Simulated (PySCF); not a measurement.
**C₅H₈F₂OSi (SMILES O=C(F)[C@]1(F)C[C@H]([SiH3])C1): density, localisation and related maps**

```xyz
17

O    -3.2689    1.0593   -0.0680
C    -2.1092    0.8659   -0.0673
F    -1.2477    1.9188   -0.2376
C    -1.3304   -0.4023    0.0949
F    -2.2356   -1.4260    0.2679
C    -0.2170   -0.3887    1.1603
C     0.8385   -0.6620    0.0702
Si    2.1771    0.6763   -0.1574
C    -0.2785   -0.6987   -0.9918
H    -0.3521   -1.1885    1.8853
H    -0.1198    0.5588    1.6864
H     1.3013   -1.6413    0.1977
H     3.0379    0.6335    1.0250
H     1.5339    1.9792   -0.2886
H     2.9291    0.3366   -1.3653
H    -0.4476   -1.6696   -1.4532
H    -0.2180    0.0605   -1.7687
```

Geometry: GFN2-xTB.

Level of theory: PBE0/pcSseg-1, SCF density, gas phase, non-relativistic (PySCF 2.14.0).

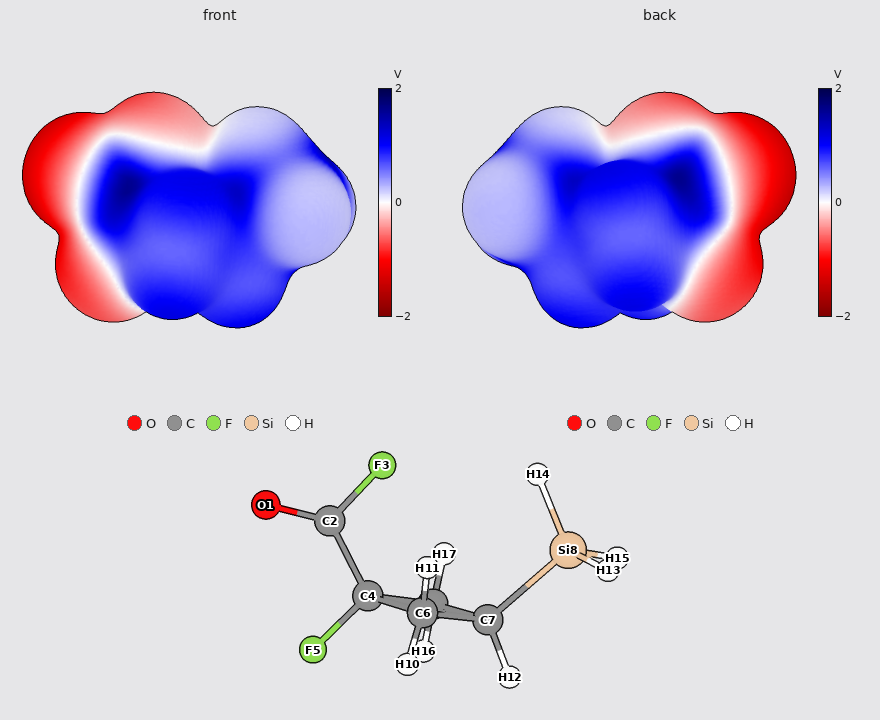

Figure 1. The molecular electrostatic potential painted on the density surface at 0.002 e/bohr³, seen from the front and from behind; red is negative and blue positive. The bare structure is drawn below in the same view.

**Describe the electrostatic potential map.**

The most negative region (about −1.4 V) lies over O1, the most positive (about +1.6 V) over the π face of C2. O1 is a likely acceptor of a hydrogen bond.

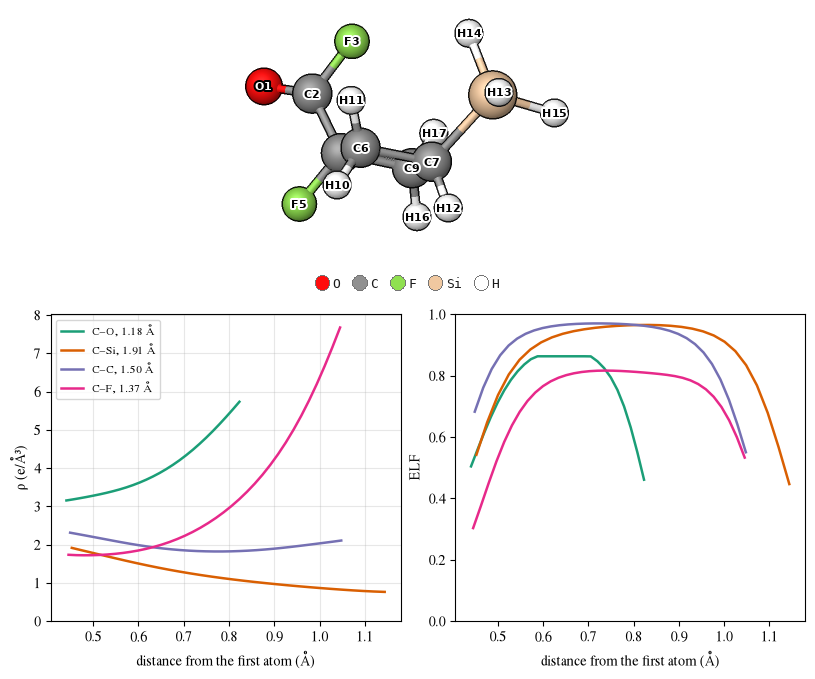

Figure 2. Total electron density and ELF along straight lines between neighbouring atoms. The curves leave out the atomic cores. The structure is drawn too.

**What can be read from the curves?**

C–O (1.18 Å): ρ is about 3.6 e/Å³ halfway; the ELF peaks at about 0.85 between the atoms: a multiple bond.
C–Si (1.91 Å): the density is about 0.91 e/Å³ at the midpoint; the ELF peaks at about 0.95 between the atoms, as expected for a shared electron pair.
C–C (1.50 Å): ρ is about 1.8 e/Å³ halfway; the ELF peaks at about 1 between the atoms; a covalent bond.
C–F (1.37 Å): ρ at the midpoint is about 2.1 e/Å³, with its minimum of 1.7 e/Å³ about 0.5 Å from C; the ELF peaks at about 0.80 between the atoms (a shared but strongly polarised pair).

Timing: the PBE0/pcSseg-1 NMR shielding run behind this (17 atoms in its input) needed 2.1 min on one thread (processor not recorded).
